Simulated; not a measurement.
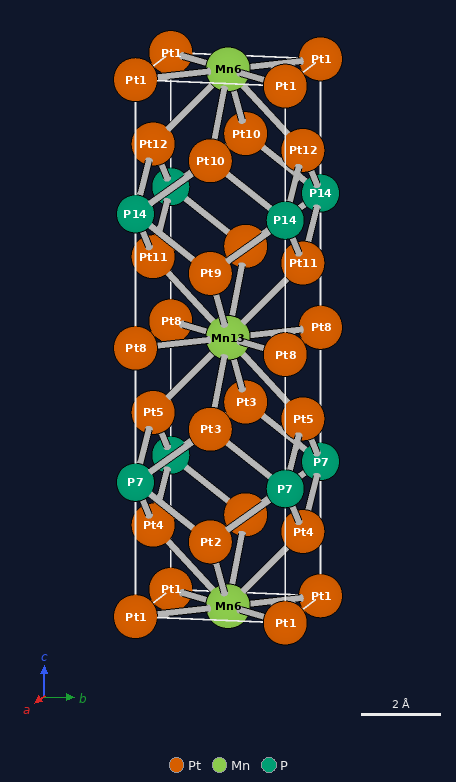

The structure as given in the input (ball-and-stick view of the cell of the calculation, seen slightly off an axis; atoms are numbered from 1 in the order of the input).

Run report: MnPt5P, single-point calculation (part 1 of 2)

System: MnPt5P (14 atoms in the cell).
Method: DFT PBE, spin-orbit coupling, plane waves, PAW.

Figures and captions count atoms from 1; the log counts them from 0 in places.

The input
```yaml
crystal:
  lattice:
    - [3.9318159186, 0.0, 0.0]
    - [0.0, 3.9318159186, 0.0]
    - [0.0, 0.0, 13.9539742955]
  atoms:
    - { symbol: Pt, position: [0.0, 0.0, 0.0] }
    - { symbol: Pt, position: [0.0, 0.5, 0.1450980357] }
    - { symbol: Pt, position: [0.0, 0.5, 0.3549019366] }
    - { symbol: Pt, position: [0.5, 0.0, 0.1450980357] }
    - { symbol: Pt, position: [0.5, 0.0, 0.3549019366] }
    - { symbol: Mn, position: [0.5, 0.5, 0.0], spin: 3.5, spin_axis: [0.70710678, 0.70710678, 0.0] }
    - { symbol: P, position: [0.0, 0.0, 0.2499999934] }
    - { symbol: Pt, position: [0.0, 0.0, 0.5] }
    - { symbol: Pt, position: [0.0, 0.5, 0.6450980634] }
    - { symbol: Pt, position: [0.0, 0.5, 0.8549019643] }
    - { symbol: Pt, position: [0.5, 0.0, 0.6450980634] }
    - { symbol: Pt, position: [0.5, 0.0, 0.8549019643] }
    - { symbol: Mn, position: [0.5, 0.5, 0.5], spin: 3.5, spin_axis: [-0.70710678, -0.70710678, 0.0] }
    - { symbol: P, position: [0.0, 0.0, 0.7500000066] }
basis:
  ecutwfc: 420
  ecutrho_ratio: 4
kpoints:
  mp_grid: { grid: [8, 8, 4] }
hamiltonian:
  xc: pbe
scf:
  occupations: { method: gaussian, width: 0.05 }
  convergence: { dr2_threshold: 1.0e-10 }
output:
  forces: true
  stress: true
  eigenvalues: true
  populations: true
  hubbard: { sites: [{ species: Mn, l: d }] }
magnetization:
  noncollinear: true
  spin_orbit: true
```

Launched with:
```bash
dft run input.yaml --threads 8 --pin off --max-ram 22528MiB --backend cpu --events-out ev --progress --plain --runs-dir out
```

The program's output
```
Engine: dft, x86_64-unknown-linux-gnu
Pseudopotentials: kind: paw_fr
Pseudopotential: Pt, paw_fr, valence charge 18, recommended cutoff 420 eV (normal), Pt.paw#standard-fr
Pseudopotential: Mn, paw_fr, valence charge 15, recommended cutoff 420 eV (normal), Mn.paw#standard-fr
Pseudopotential: P, paw_fr, valence charge 5, recommended cutoff 420 eV (normal), P.paw#standard-fr
Functional definition: PBE
  parameter kappa = 0.804
  parameter beta = 0.06672455060314922
  exchange = pbe_x(kappa = kappa, mu = beta*pi^2/3)
  correlation = pbe_c(beta = beta)
Crystal: 14 atoms, lattice volume = 215.717 Å³
Basis set: ecut = 420 eV, 4263 PW (Γ), exchange–correlation on 54×54×192 points (8 copies of the dense FFT grid, shifted against one another)
Bands: 264, of which v1, the nominal top of the filled ones, is band 220 counted from 1 (219 counted from 0)
Symmetry: 8 space group operations + 8 with time reversal
Magnetic group: BNS 63.466 (UNI 564), of the structure as read, at distance tolerance 6.0e-5 Å
k-points: 63 of 256
Projection manifold: j_resolved (fully-relativistic pseudo-atomic orbitals)
Non-local potential: Pt, projectors of the file, l = 0: 3, l = 1: 4, l = 2: 4, l = 3: 2
Non-local potential: Mn, projectors of the file, l = 0: 3, l = 1: 4, l = 2: 6, l = 3: 2
Non-local potential: P, projectors of the file, l = 0: 2, l = 1: 4, l = 2: 4
PAW form: soft (Blöchl's): semilocal exchange-correlation on the pseudo side does not see the compensation charge
PAW one-centre angular grid: Pt, 590 points (default); XC on 64 Gauss nodes
PAW one-centre angular grid: Mn, 590 points (default); XC on 64 Gauss nodes
PAW one-centre angular grid: P, 110 points (default); XC on 64 Gauss nodes
Initial density: superposition of atomic densities (chi_scale 0.1, normalization cell, long waves kept (reshape's long-wave potential 0.16 eV rms))
Starting moments: Σ|m| = 7 μB on 2 of 14 sites
Initial wavefunctions: pseudopotential atomic-orbital guess
Functional: x = pbe(κ = 0.804, μ = 0.2195149727645171), c = pbe(β = 0.06672455060314922)
SCF iter   1: F=—  HF=-134939.062257 eV  |F-HF|=—  |Δ(HF+E_count)|=         —  Δρ=4.11e-1  dr2=6.00e2  dr2_m=2.34e1  ethr=3.10e-3  |M|=8.61e-19 ∫|m|=1.05e0 μB  |m|>n=0.0e0 m-floor=0.0e0 τ_xc=9.0e-15 mc-row=0.0e0  β_m=0.30  ⟨swp⟩=5.3  Hψ=69416  notcnv=0  defer=874
preconditioner: auto → Kerker (q_TF=auto, 2.737 Å⁻¹)  [metal: Δε(μ)=0.008 eV  Ē_g=7.413 eV  σ=0.050 eV  W_gap=0.08  n_scr=76 (ndim 8)  ℏωp=28.2 eV  f_vac=0.003  D(μ)=15.97/eV (n_scr^D=180)]
spin=Noncollinear: Kerker preconditioning applied to the charge; magnetization (m_x, m_y, m_z) channels mix plain (no charge-response kernel on spin).
SCF iter   2: F=—  HF=-134904.441441 eV  |F-HF|=—  |Δ(HF+E_count)|=    3.46e1  Δρ=2.80e-1  dr2=1.55e2  dr2_m=3.21e0  ethr=3.10e-3  |M|=1.00e-17 ∫|m|=3.91e0 μB  |m|>n=0.0e0 m-floor=0.0e0 τ_xc=3.9e-4 mc-row=0.0e0  β_m=0.30  ⟨swp⟩=5.7  Hψ=38277  notcnv=0  defer=2184
SCF iter   3: F=—  HF=-134893.211992 eV  |F-HF|=—  |Δ(HF+E_count)|=    1.12e1  Δρ=7.10e-2  dr2=3.64e1  dr2_m=1.07e0  ethr=3.10e-3  |M|=3.31e-17 ∫|m|=6.70e0 μB  |m|>n=0.0e0 m-floor=0.0e0 τ_xc=2.2e-3 mc-row=0.0e0  β_m=1.00  ⟨swp⟩=4.0  Hψ=33572  notcnv=0  defer=2082
SCF iter   4: F=—  HF=-134890.473334 eV  |F-HF|=—  |Δ(HF+E_count)|=    2.74e0  Δρ=5.52e-2  dr2=6.86e0  dr2_m=1.55e0  ethr=3.10e-3  |M|=3.39e-18 ∫|m|=8.02e0 μB  |m|>n=0.0e0 m-floor=0.0e0 τ_xc=2.2e-2 mc-row=0.0e0  β_m=1.00  ⟨swp⟩=3.3  Hψ=28335  notcnv=0  defer=2246
SCF iter   5: F=—  HF=-134890.104010 eV  |F-HF|=—  |Δ(HF+E_count)|=   3.69e-1  Δρ=1.76e-2  dr2=1.77e0  dr2_m=3.06e-1  ethr=3.10e-3  |M|=2.75e-17 ∫|m|=8.82e0 μB  |m|>n=0.0e0 m-floor=0.0e0 τ_xc=1.9e-2 mc-row=0.0e0  β_m=1.00  ⟨swp⟩=3.5  Hψ=22724  notcnv=0  defer=2286
SCF iter   6: F=—  HF=-134890.268304 eV  |F-HF|=—  |Δ(HF+E_count)|=   1.64e-1  Δρ=1.28e-2  dr2=4.45e-1  dr2_m=8.20e-2  ethr=8.02e-4  |M|=3.37e-17 ∫|m|=9.07e0 μB  |m|>n=0.0e0 m-floor=0.0e0 τ_xc=1.8e-2 mc-row=0.0e0  β_m=0.30  ⟨swp⟩=2.5  Hψ=21771  notcnv=0  defer=2352
Mixer restart at iter 6: flushing history
spin-set hold released at iteration 6 (site moments contracting): the magnetisation degrees of freedom join the quasi-Newton model from the next iteration; the mixer history was flushed
SCF iter   7: F=—  HF=-134890.652269 eV  |F-HF|=—  |Δ(HF+E_count)|=   3.84e-1  Δρ=7.62e-3  dr2=6.65e-2  dr2_m=5.74e-2  ethr=2.02e-4  |M|=3.57e-18 ∫|m|=9.10e0 μB  |m|>n=0.0e0 m-floor=0.0e0 τ_xc=1.5e-2 mc-row=0.0e0  β_m=0.55  ⟨swp⟩=4.3  Hψ=24591  notcnv=0  defer=2354
SCF iter   8: F=—  HF=-134891.086082 eV  |F-HF|=—  |Δ(HF+E_count)|=   4.34e-1  Δρ=1.44e-2  dr2=4.88e-1  dr2_m=8.13e-2  ethr=3.02e-5  |M|=1.40e-17 ∫|m|=9.31e0 μB  |m|>n=0.0e0 m-floor=0.0e0 τ_xc=1.2e-2 mc-row=0.0e0  β_m=0.64  ⟨swp⟩=3.2  Hψ=28552  notcnv=0  defer=2368
SCF iter   9: F=—  HF=-134891.106417 eV  |F-HF|=—  |Δ(HF+E_count)|=   2.03e-2  Δρ=2.55e-3  dr2=1.80e-2  dr2_m=6.43e-3  ethr=3.02e-5  |M|=2.41e-17 ∫|m|=9.39e0 μB  |m|>n=0.0e0 m-floor=0.0e0 τ_xc=9.3e-3 mc-row=0.0e0  β_m=0.81  ⟨swp⟩=3.2  Hψ=31352  notcnv=0  defer=2356
SCF iter  10: F=—  HF=-134891.109748 eV  |F-HF|=—  |Δ(HF+E_count)|=   3.33e-3  Δρ=8.76e-4  dr2=2.45e-3  dr2_m=8.94e-5  ethr=8.16e-6  |M|=2.85e-18 ∫|m|=9.38e0 μB  |m|>n=0.0e0 m-floor=0.0e0 τ_xc=9.2e-3 mc-row=0.0e0  β_m=0.76  ⟨swp⟩=2.3  Hψ=18385  notcnv=0  defer=2354
SCF iter  11: F=—  HF=-134891.109611 eV  |F-HF|=—  |Δ(HF+E_count)|=   1.37e-4  Δρ=3.93e-4  dr2=9.08e-4  dr2_m=4.06e-6  ethr=1.11e-6  |M|=2.19e-17 ∫|m|=9.38e0 μB  |m|>n=0.0e0 m-floor=0.0e0 τ_xc=9.0e-3 mc-row=0.0e0  β_m=0.88  ⟨swp⟩=2.0  Hψ=21181  notcnv=0  defer=2354
SCF iter  12: F=—  HF=-134891.109591 eV  |F-HF|=—  |Δ(HF+E_count)|=   2.04e-5  Δρ=1.92e-4  dr2=1.76e-4  dr2_m=6.37e-6  ethr=4.13e-7  |M|=1.91e-17 ∫|m|=9.38e0 μB  |m|>n=0.0e0 m-floor=0.0e0 τ_xc=8.8e-3 mc-row=0.0e0  β_m=0.90  ⟨swp⟩=2.2  Hψ=18760  notcnv=0  defer=2354
SCF iter  13: F=—  HF=-134891.109624 eV  |F-HF|=—  |Δ(HF+E_count)|=   3.34e-5  Δρ=2.05e-4  dr2=1.42e-4  dr2_m=5.69e-7  ethr=8.01e-8  |M|=2.14e-17 ∫|m|=9.38e0 μB  |m|>n=0.0e0 m-floor=0.0e0 τ_xc=8.7e-3 mc-row=0.0e0  β_m=0.95  ⟨swp⟩=2.0  Hψ=26740  notcnv=0  defer=2354
SCF iter  14: F=—  HF=-134891.109606 eV  |F-HF|=—  |Δ(HF+E_count)|=   1.82e-5  Δρ=5.95e-5  dr2=1.39e-5  dr2_m=6.05e-8  ethr=6.45e-8  |M|=2.55e-17 ∫|m|=9.38e0 μB  |m|>n=0.0e0 m-floor=0.0e0 τ_xc=8.7e-3 mc-row=0.0e0  β_m=0.80  ⟨swp⟩=2.0  Hψ=16692  notcnv=0  defer=2354
SCF iter  15: F=—  HF=-134891.110396 eV  |F-HF|=—  |Δ(HF+E_count)|=   7.90e-4  Δρ=6.89e-6  dr2=2.49e-7  dr2_m=5.55e-9  ethr=6.32e-9  |M|=1.60e-17 ∫|m|=9.38e0 μB  |m|>n=0.0e0 m-floor=0.0e0 τ_xc=8.7e-3 mc-row=0.0e0  β_m=0.87  ⟨swp⟩=1.7  Hψ=17500  notcnv=0  defer=2354
SCF iter  16: F=—  HF=-134891.110396 eV  |F-HF|=—  |Δ(HF+E_count)|=   1.66e-8  Δρ=2.21e-6  dr2=2.20e-8  dr2_m=2.18e-10  ethr=1.13e-10  |M|=1.37e-17 ∫|m|=9.38e0 μB  |m|>n=0.0e0 m-floor=0.0e0 τ_xc=8.7e-3 mc-row=0.0e0  β_m=0.90  ⟨swp⟩=2.0  Hψ=19611  notcnv=0  defer=2354
SCF iter  17: F=—  HF=-134891.110396 eV  |F-HF|=—  |Δ(HF+E_count)|=   1.57e-9  Δρ=5.79e-7  dr2=9.38e-10  dr2_m=3.02e-11  ethr=1.00e-11  |M|=1.78e-17 ∫|m|=9.38e0 μB  |m|>n=0.0e0 m-floor=0.0e0 τ_xc=8.7e-3 mc-row=0.0e0  β_m=0.90  ⟨swp⟩=2.0  Hψ=20232  notcnv=0  defer=2354
SCF iter  18: F=-134891.110396 eV  HF=-134891.110396 eV  |F-HF|=8.73e-11  |Δ(HF+E_count)|=  5.82e-11  Δρ=1.13e-7  dr2=3.13e-11  dr2_m=4.96e-12  ethr=1.00e-12  |M|=1.43e-17 ∫|m|=9.38e0 μB  |m|>n=0.0e0 m-floor=0.0e0 τ_xc=8.7e-3 mc-row=0.0e0  ⟨swp⟩=11.6  Hψ=94062  notcnv=0
SCF 1 converged in 18 iterations: F = -134891.110396 eV  dr2 = 3.13e-11
  greatest PAW one-centre occupation: 1.000 electrons in one spin orbital (limit 2), on the Mn atom at site 12 (counted from 0), in its partial waves of l = 1
```

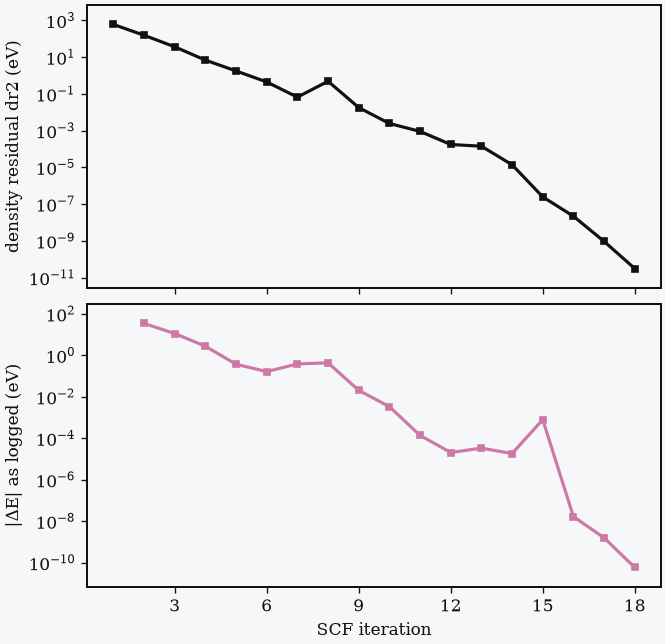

Convergence of the self-consistent field: density residual dr2 and size of the energy change against the SCF iteration. The residual comes down, with one marked jump up, by a factor of about 7, at step 8.

```
SCF converged after 18 iterations
Magnetization: |M| = 0.0000 μB,  M = (-0.0000, -0.0000, +0.0000) μB
Absolute magnetization: 9.3847 μB (∫|m|, with the PAW one-centre terms)
  site 0: m = (+0.0862, +0.0862, -0.0000) μB, |m| = 0.1219 μB  (R = 1.15 Å)
  site 1: m = (+0.0532, +0.0528, +0.0000) μB, |m| = 0.0750 μB  (R = 1.01 Å)
  site 2: m = (-0.0532, -0.0528, +0.0000) μB, |m| = 0.0750 μB  (R = 1.01 Å)
  site 3: m = (+0.0528, +0.0532, +0.0000) μB, |m| = 0.0750 μB  (R = 1.01 Å)
  site 4: m = (-0.0528, -0.0532, +0.0000) μB, |m| = 0.0750 μB  (R = 1.01 Å)
  site 5: m = (+2.7910, +2.7910, +0.0000) μB, |m| = 3.9471 μB  (R = 1.15 Å)
  site 6: m = (-0.0000, -0.0000, +0.0000) μB, |m| = 0.0000 μB  (R = 1.01 Å)
  site 7: m = (-0.0862, -0.0862, +0.0000) μB, |m| = 0.1219 μB  (R = 1.15 Å)
  site 8: m = (-0.0532, -0.0528, -0.0000) μB, |m| = 0.0750 μB  (R = 1.01 Å)
  site 9: m = (+0.0532, +0.0528, -0.0000) μB, |m| = 0.0750 μB  (R = 1.01 Å)
  site 10: m = (-0.0528, -0.0532, -0.0000) μB, |m| = 0.0750 μB  (R = 1.01 Å)
  site 11: m = (+0.0528, +0.0532, -0.0000) μB, |m| = 0.0750 μB  (R = 1.01 Å)
  site 12: m = (-2.7910, -2.7910, -0.0000) μB, |m| = 3.9471 μB  (R = 1.15 Å)
  site 13: m = (+0.0000, +0.0000, -0.0000) μB, |m| = 0.0000 μB  (R = 1.01 Å)
Free energy (F): -134891.110396 eV
Harris-Foulkes:  -134891.110396 eV  (|F-HF|=8.73e-11)
Internal energy: -134891.102344 eV  (E = F + TS)
E sigma→0 (E₀):  -134891.106370 eV
Entropy (-TS):   -0.008051 eV (-0.575 meV/atom)
Fermi energy:    19.755066 eV
--- Per-component energies (eV) ---
  E_band       = -2215.647416
  E_kinetic    = 7128.642309
  E_local      = -21306.332469  (includes V_loc(G=0)·N_el)
  E_nonlocal   = 2436.767011
  E_hartree    = 8216.132966
  E_xc         = -2972.717031
  E_vxc        = -3447.588499  (∫ρ·V_xc dr)
  E_paw        = -98549.957062  (= ΣΔE_a)
  E_vpaw       = -3459.403870  (= ΣTr[D̂ρ^β])
  E_aug_tail   = 0.001778  (compensation charges beyond the density's cutoff)
  E_ewald      = -29843.639846
  E_smearing   = -0.008051  (= −TS)
  E_closure    = -0.000000  (closes the sum)
  Σ components = -134891.110396   (vs F -134891.110396, Δ=0.00e0)
--- Forces (eV/Å), atoms counted from 1 ---
  atom   1  Pt     0.00000000     0.00000000     0.00000000
  atom   2  Pt    -0.00000000    -0.00000000    -0.02813137
  atom   3  Pt    -0.00000000    -0.00000000     0.02813137
  atom   4  Pt     0.00000000     0.00000000    -0.02813137
  atom   5  Pt     0.00000000     0.00000000     0.02813137
  atom   6  Mn     0.00000000     0.00000000     0.00000000
  atom   7  P      0.00000000     0.00000000     0.00000000
  atom   8  Pt     0.00000000     0.00000000     0.00000000
  atom   9  Pt    -0.00000000     0.00000000    -0.02813137
  atom  10  Pt    -0.00000000     0.00000000     0.02813137
  atom  11  Pt     0.00000000     0.00000000    -0.02813137
  atom  12  Pt     0.00000000     0.00000000     0.02813137
  atom  13  Mn     0.00000000     0.00000000    -0.00000000
  atom  14  P      0.00000000     0.00000000     0.00000000
  max |Σ_I F_I| component: 4.34e-19 eV/Å
--- Stress (GPa, compression-positive) ---
       -0.213045       0.007041       0.000000
        0.007041      -0.213045       0.000000
        0.000000       0.000000      -0.391462
  P = ⅓ Tr σ = -0.2725 GPa (-2.725 kbar)
--- Band table (eV; the first three rows and the last of 63) ---
```

Timing: the PBE single point with spin-orbit coupling behind this (14 atoms in its input) took 10 min of wall time on 8 threads of Intel Xeon Platinum 8259CL (Skylake/Cascade Lake), with a peak memory of 9.8 GiB. The host was shared with other jobs. The program was a development build.
